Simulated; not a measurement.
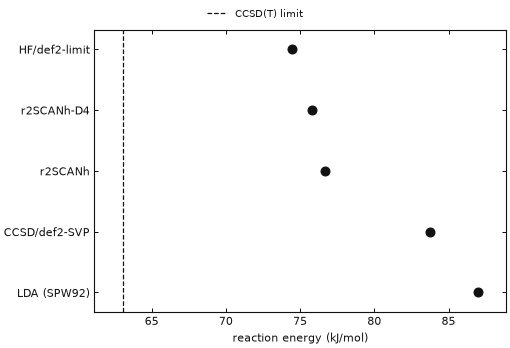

Electronic reaction energy of CH₄BClO (OBCCl) + SiH₄Te ([SiH3][TeH]) → CH₅ClSiTe ([SiH3][Te]CCl) + BH₃O (BO) (SMILES in brackets) at several levels (functionals in def2-TZVPP unless a basis is named), isolated molecules at PBE0-D4 triple-zeta geometries, minima by their frequencies, no zero-point or thermal terms. The line is frozen-core CCSD(T) at the basis limit (MP2 extrapolated from triple and quadruple zeta, plus CCSD(T) less MP2 in a smaller set). No dispersion term is added to r2SCANh. The distance of CCSD/def2-SVP to the limit includes basis error. Core potentials past Kr. The limit lies 4.4 kJ/mol from CCSD(T)/def2-TZVPP, so the line itself is uncertain by a part of that.

Q: What do zero-point energy and temperature add?

A: Zero-point change 2.2 kJ/mol; at 298.15 K and 1 bar the CCSD(T) limit plus thermal terms gives an enthalpy of reaction of 67.5 and a free energy of 62.9 kJ/mol (harmonic PBE0-D4 modes, ideal gas).

Q: What range do the values span, the line included?

A: From 63.0 kJ/mol (CCSD(T) limit) to 87.0 kJ/mol (LDA (SPW92)).

Note: outer-core shells are correlated without core-valence functions, which makes the correlated values less sure; spin-orbit coupling is left out, and with Te it can shift these values; one conformer of each flexible molecule.
